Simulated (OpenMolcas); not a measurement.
# doublet HNO+: a chain of runs

Wanted: the energy (UHF/STO-3G), then the energy (CASSCF(3,3)/STO-3G), then a single-point energy (CASPT2(3,3)/STO-3G), then a single-point energy (SC-NEVPT2(3,3)/STO-3G), then a single-point energy (MRCI(3,3)/STO-3G) of doublet HNO+. 

The calculation is run with OpenMolcas 26.06.

### Step 1. The structure to begin with

HNO+ has 3 atoms, charge +1, and is taken as a doublet. SMILES of the parent species: `N=O`. The shape is that of a PBE0-D4/def2-TZVP optimisation. That shape belongs to the parent species and isn't relaxed for this state.

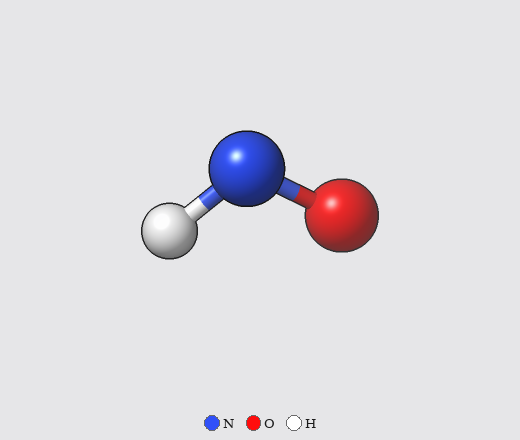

Viewed from a chosen angle; nitrogen blue, oxygen red, hydrogen white.

### Step 2. A single-point energy at UHF/STO-3G (run 1)

Contents of geom.xyz:

```xyz
3

N     -0.283700     0.312790    -0.117160
O      0.755300     0.397200     0.456500
H     -0.471600    -0.709980    -0.339350
```

Contents of step1.inp:

```
>>> EXPORT MOLCAS_PRINT=2

&GATEWAY
  BasLib=$CurrDir
  Coord=geom.xyz
  Basis=STO-3G
  Group=NoSym

&SEWARD

&SCF
  UHF
  Charge=1
  Spin=2
  Scramble=0.25
  PrOrbitals=1 1
```

The basis set STO-3G is read from a file made from the Basis Set Exchange's data (not shown).

Run with:

```console
$ export MOLCAS_MEM=1860
$ pymolcas step1.inp > step1.log
```

What it wrote, shortened:

```text
--- Start Module: gateway ---
[...]
--- Stop Module: gateway /rc=_RC_ALL_IS_WELL_ ---
--- Start Module: seward ---
[...]
      Basis functions           11
--- Stop Module: seward /rc=_RC_ALL_IS_WELL_ ---
--- Start Module: scf ---
[...]
       Convergence after  31 Iterations
[...]
::    Total SCF energy                               -127.7618292511
[...]
      Total spin, S                                     0.6804808742
[...]
      Total electronic charge=   15.000000
      Total            charge=    1.000000
[...]
      Dipole Moment (debye):
      Origin of the operator (angstrom)=    0.2462    0.3231    0.1716
                   X= -1.2211E+00               Y= -2.1324E+00               Z= -9.1322E-01           Total=  2.6215E+00
      Center of Charge (angstrom)
[...]
--- Stop Module: scf /rc=_RC_ALL_IS_WELL_ ---
[...]
```

Run time: 1.9 s. Hardware: 1 thread of Arm Neoverse V2, shared host; peak memory 0.37 GiB.

### Step 3. A single-point energy at CASSCF(3,3)/STO-3G (run 2)

geom.xyz is that of step 2.

Contents of step2.inp:

```
* HNO CASSCF
&GATEWAY
BASLIB = $CurrDir
COORD = geom.xyz
BASIS = STO-3G
GROUP = NoSym
&SEWARD
&RASSCF
FILEORB = $CurrDir/step1.UnaOrb
SPIN = 2
NACTEL = 3 0 0
INACTIVE = 6
RAS2 = 3
ORBLISTING = Nothing
```

The basis set STO-3G is read from a file made from the Basis Set Exchange's data (not shown).

Run with:

```console
$ export MOLCAS_MEM=1860
$ pymolcas step2.inp > step2.log
```

What it wrote, shortened:

```text
--- Start Module: gateway ---
[...]
--- Stop Module: gateway /rc=_RC_ALL_IS_WELL_ ---
--- Start Module: seward ---
[...]
      Basis functions           11
--- Stop Module: seward /rc=_RC_ALL_IS_WELL_ ---
--- Start Module: rasscf ---
[...]
      Number of active orbitals                  3
[...]
      Spin quantum number                      0.5
[...]
      Active orbitals                            3
[...]
      Number of CSFs                             8
[...]
      Number of root(s) required                 1
[...]
      Convergence after 62 iterations
[...]
      printout of CI-coefficients larger than  0.05 for root  1
      energy=    -127.815455
      conf/sym  111     Coeff  Weight
             1  2u0  -0.96479 0.93083
             8  0u2  -0.25792 0.06652
      Natural orbitals and occupation numbers for root  1
      sym 1:   1.864307   1.000000   0.135693
      ************************************************************************************************************************
      *                                                    Final results                                                     *
[...]
::    RASSCF root number  1 Total energy:   -127.81545490
[...]
      Total electronic charge=   15.000000
      Total            charge=    1.000000
[...]
      Dipole Moment (debye):
      Origin of the operator (angstrom)=    0.2462    0.3231    0.1716
                   X= -7.1890E-01               Y= -2.2634E+00               Z= -6.5615E-01           Total=  2.4638E+00
      Center of Charge (angstrom)
[...]
--- Stop Module: rasscf /rc=_RC_ALL_IS_WELL_ ---
[...]
```

Wall time 2.5 s (1 thread of Arm Neoverse V2, shared host); peak memory 0.37 GiB.

### Step 4. The energy at CASPT2(3,3)/STO-3G (run 3)

geom.xyz is that of step 3.

Contents of step3.input:

```
&GATEWAY
BasLib = $CurrDir
Coord = geom.xyz
Basis = STO-3G
Group = NoSym
&SEWARD
&RASSCF
FileOrb = $CurrDir/step2.RasOrb
Spin = 2
Nactel = 3 0 0
Inactive = 6
Ras2 = 3
OrbListing = Nothing
&CASPT2
Imaginary = 0.1
Frozen = 2
```

The basis set STO-3G is read from a file made from the Basis Set Exchange's data (not shown).

Run with:

```console
$ export MOLCAS_MEM=1860
$ pymolcas step3.input > step3.log
```

What it wrote, shortened:

```text
--- Start Module: gateway ---
[...]
--- Stop Module: gateway /rc=_RC_ALL_IS_WELL_ ---
[...]
      Basis functions           11
[...]
--- Start Module: rasscf ---
[...]
      Number of active orbitals                  3
[...]
      Spin quantum number                      0.5
[...]
      Active orbitals                            3
[...]
      Number of CSFs                             8
[...]
      Number of root(s) required                 1
[...]
      Convergence after  4 iterations
[...]
      printout of CI-coefficients larger than  0.05 for root  1
      energy=    -127.815455
      conf/sym  111     Coeff  Weight
             1  2u0  -0.96480 0.93083
             8  0u2  -0.25792 0.06652
      Natural orbitals and occupation numbers for root  1
      sym 1:   1.864310   1.000000   0.135690
      ************************************************************************************************************************
      *                                                    Final results                                                     *
[...]
::    RASSCF root number  1 Total energy:   -127.81545490
[...]
      Total electronic charge=   15.000000
      Total            charge=    1.000000
[...]
      Dipole Moment (debye):
      Origin of the operator (angstrom)=    0.2462    0.3231    0.1716
                   X= -7.1889E-01               Y= -2.2634E+00               Z= -6.5615E-01           Total=  2.4638E+00
      Center of Charge (angstrom)
[...]
--- Stop Module: rasscf /rc=_RC_ALL_IS_WELL_ ---
--- Start Module: caspt2 ---
[...]
 ###    WARNING: User changed nr of frozen orbitals.                         ###
 ###############################################################################
[...]
      E2 (Variational):          -0.0941552110
      Total energy:            -127.9096101102
[...]
      Reference weight:           0.95473
[...]
::    CASPT2 Root  1     Total energy:   -127.90961011
[...]
--- Stop Module: caspt2 /rc=_RC_ALL_IS_WELL_ ---
[...]
```

Wall time 1.6 s (1 thread of Arm Neoverse V2, shared host); peak memory 0.37 GiB.

### Step 5. A single-point energy at SC-NEVPT2(3,3)/STO-3G (run 4)

geom.xyz is that of step 4.

Contents of step4.input:

```
* HNO NEVPT2
&GATEWAY
BasLib=$CurrDir
Coord=geom.xyz
Basis=STO-3G
Group=NoSym
&SEWARD
&RASSCF
FileOrb=$CurrDir/step2.RasOrb
Spin=2
Nactel=3 0 0
Inactive=6
Ras2=3
OrbListing=Nothing
&CASPT2
SC-NEVPT2
Frozen=2
```

The basis set STO-3G is read from a file made from the Basis Set Exchange's data (not shown).

Run with:

```console
$ export MOLCAS_MEM=1860
$ pymolcas step4.input > step4.log
```

What it wrote, shortened:

```text
--- Start Module: gateway ---
[...]
--- Stop Module: gateway /rc=_RC_ALL_IS_WELL_ ---
[...]
      Basis functions           11
[...]
--- Start Module: rasscf ---
[...]
      Number of active orbitals                  3
[...]
      Spin quantum number                      0.5
[...]
      Active orbitals                            3
[...]
      Number of CSFs                             8
[...]
      Number of root(s) required                 1
[...]
      Convergence after  4 iterations
[...]
      printout of CI-coefficients larger than  0.05 for root  1
      energy=    -127.815455
      conf/sym  111     Coeff  Weight
             1  2u0  -0.96480 0.93083
             8  0u2  -0.25792 0.06652
      Natural orbitals and occupation numbers for root  1
      sym 1:   1.864310   1.000000   0.135690
      ************************************************************************************************************************
      *                                                    Final results                                                     *
[...]
::    RASSCF root number  1 Total energy:   -127.81545490
[...]
      Total electronic charge=   15.000000
      Total            charge=    1.000000
[...]
      Dipole Moment (debye):
      Origin of the operator (angstrom)=    0.2462    0.3231    0.1716
                   X= -7.1889E-01               Y= -2.2634E+00               Z= -6.5615E-01           Total=  2.4638E+00
      Center of Charge (angstrom)
[...]
--- Stop Module: rasscf /rc=_RC_ALL_IS_WELL_ ---
--- Start Module: caspt2 ---
[...]
 ###    WARNING: User changed nr of frozen orbitals.                         ###
 ###############################################################################
[...]
      E2 (Variational):          -0.0916158592
[...]
      E2 (Variational):          -0.0911316930
      Total energy:            -127.9065865922
[...]
      Reference weight:           0.95873
[...]
::    SC-NEVPT2 Root  1     Total energy:   -127.90658659
[...]
--- Stop Module: caspt2 /rc=_RC_ALL_IS_WELL_ ---
[...]
```

It took 1.5 s on 1 thread of Arm Neoverse V2, shared host; peak memory 0.37 GiB.

### Step 6. The energy at MRCI(3,3)/STO-3G (run 5)

geom.xyz is that of step 5.

Contents of step5.input:

```
&gateway
  baslib=$CurrDir
  coord=geom.xyz
  basis=STO-3G
  group=NoSym

&seward

&rasscf
  fileorb=$CurrDir/step2.RasOrb
  spin=2
  nactel=3 0 0
  inactive=6
  ras2=3
  orblisting=Nothing

&motra
  lumorb
  frozen=2

&guga
  electrons=11
  spin=2
  inactive=4
  active=3
  ciall=1

&mrci
  sdci
```

The basis set STO-3G is read from a file made from the Basis Set Exchange's data (not shown).

Run with:

```console
$ export MOLCAS_MEM=1860
$ pymolcas step5.input > step5.log
```

What it wrote, shortened:

```text
--- Start Module: gateway ---
[...]
--- Stop Module: gateway /rc=_RC_ALL_IS_WELL_ ---
[...]
      Basis functions           11
[...]
      Number of active orbitals                  3
[...]
      Spin quantum number                      0.5
[...]
      Active orbitals                            3
[...]
      Number of CSFs                             8
[...]
      Number of root(s) required                 1
[...]
      Convergence after  4 iterations
[...]
      printout of CI-coefficients larger than  0.05 for root  1
      energy=    -127.815455
      conf/sym  111     Coeff  Weight
             1  2u0  -0.96480 0.93083
             8  0u2  -0.25792 0.06652
      Natural orbitals and occupation numbers for root  1
      sym 1:   1.864310   1.000000   0.135690
      ************************************************************************************************************************
      *                                                    Final results                                                     *
[...]
::    RASSCF root number  1 Total energy:   -127.81545490
[...]
      Dipole Moment (debye):
      Origin of the operator (angstrom)=    0.2462    0.3231    0.1716
                   X= -7.1889E-01               Y= -2.2634E+00               Z= -6.5615E-01           Total=  2.4638E+00
      Center of Charge (angstrom)
[...]
      *** WARNING: Default frozen orbitals is overwritten by user input.
      *** Default values:   2
[...]
--- Start Module: guga ---
[...]
--- Stop Module: guga /rc=_RC_ALL_IS_WELL_ ---
--- Start Module: mrci ---
[...]
       (But an ACPF correction will be computed)
       USE THE DEFAULT ACPF G-VALUE GFAC=  0.18181818181818182
[...]
                      CI ENERGY:  -127.92526590
[...]
                ACPF CORRECTION:    -0.00706477
[...]
      Total electronic charge=   15.000000
      Total            charge=    1.000000
[...]
     ACPF CORRECTION:     -0.00706477
[...]
  CI State   1     Total energy:   -127.92526590     QDav:     -0.00875995     QACPF:     -0.00706477
[...]
--- Stop Module: mrci /rc=_RC_ALL_IS_WELL_ ---
[...]
```

Wall time 1.7 s (1 thread of Arm Neoverse V2, shared host); peak memory 0.37 GiB.

### Step 7. What came out

```
                                             quantity          value
                      run 1, UHF/STO-3G: total energy  -127.76183 Eh
run 1, UHF/STO-3G: HOMO energy (highest over α and β)      -23.69 eV
 run 1, UHF/STO-3G: LUMO energy (lowest over α and β)       -7.84 eV
                              run 1, UHF/STO-3G: ⟨S²⟩          1.144
              run 2, CASSCF(3,3)/STO-3G: total energy  -127.81545 Eh
              run 3, CASPT2(3,3)/STO-3G: total energy  -127.90961 Eh
           run 4, SC-NEVPT2(3,3)/STO-3G: total energy  -127.90659 Eh
                run 5, MRCI(3,3)/STO-3G: total energy  -127.92527 Eh
```

**Reading.** ⟨S²⟩ (run 1, UHF/STO-3G) is 1.14 where a pure doublet has 0.75: the reference is spin-contaminated. The run (run 1, UHF/STO-3G) may have ended on a state above the lowest. Mulliken charges (run 1, UHF/STO-3G) run from +0.25 on N1 to +0.43 on H3; they depend strongly on the basis. Mulliken charges (run 2, CASSCF(3,3)/STO-3G) run from +0.20 on N1 to +0.42 on H3; they depend strongly on the basis. Mulliken charges (run 3, CASPT2(3,3)/STO-3G) of the CASSCF density run from +0.20 on N1 to +0.42 on H3; they depend strongly on the basis. Mulliken charges (run 4, SC-NEVPT2(3,3)/STO-3G) of the CASSCF density run from +0.20 on N1 to +0.42 on H3; they depend strongly on the basis.
